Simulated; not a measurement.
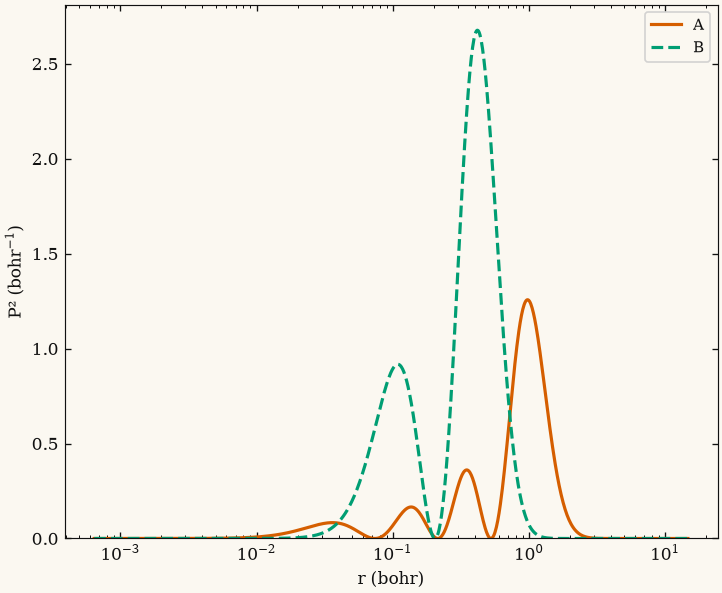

System: a free Pt atom, configuration [Xe] 4f14 5d8 6s1 6p1. Theory: scalar-relativistic Kohn-Sham, BLYP, spin-unpolarised, spherical densities, finite nucleus (computed with the in-house radial solver).

```
Z 78
configuration [Xe] 4f14 5d8 6s1 6p1
relativity scalar-relativistic
functional b88,lyp
spin unpolarised
nucleus finite rms 5.427 fm
c 137.035999084
```

The plot shows the radial probability densities P² of 4d and 5p.

Q: Which curve belongs to which orbital?

Answer: A is 5p; B is 4d. 4d: outer maximum at 0.418 bohr, ⟨r⟩ = 0.468 bohr, 1 node, eigenvalue −311.5 eV; 5p: outer maximum at 0.976 bohr, ⟨r⟩ = 1.10 bohr, 3 nodes, eigenvalue −60.5 eV.

Timing: the run behind this took 0.17 s of wall time on one thread (processor not recorded).
